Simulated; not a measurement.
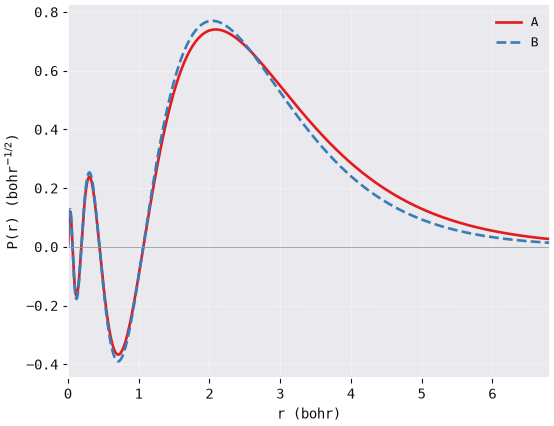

Two charge states of radon were computed: Rn²⁺ in [Xe] 4f14 5d10 6s2 6p4 (open shells shared over both j by 2j + 1); Rn⁺ in [Xe] 4f14 5d10 6s2 6p5 (open shells shared over both j by 2j + 1). All numbers are computed, not measured: Dirac Kohn-Sham, LDA (Slater exchange, Perdew-Wang correlation), spin-unpolarised, spherical densities, finite nucleus (the in-house radial solver).

The plot shows P(r) = r R(r) of the 6p3/2 orbital in both runs (large components where relativistic).

Question: Which curve belongs to which run?

Answer: A is Rn⁺ in [Xe] 4f14 5d10 6s2 6p5 (open shells shared over both j by 2j + 1) (⟨r⟩ = 2.43 bohr, eigenvalue −15.1 eV); B is Rn²⁺ in [Xe] 4f14 5d10 6s2 6p4 (open shells shared over both j by 2j + 1) (⟨r⟩ = 2.31 bohr, eigenvalue −24.0 eV). Fewer electrons screen less, so the orbital shrinks.

Of two timed runs behind this, the shorter needed 0.22 s of wall time and the longer 0.23 s, on one thread (processor not recorded).
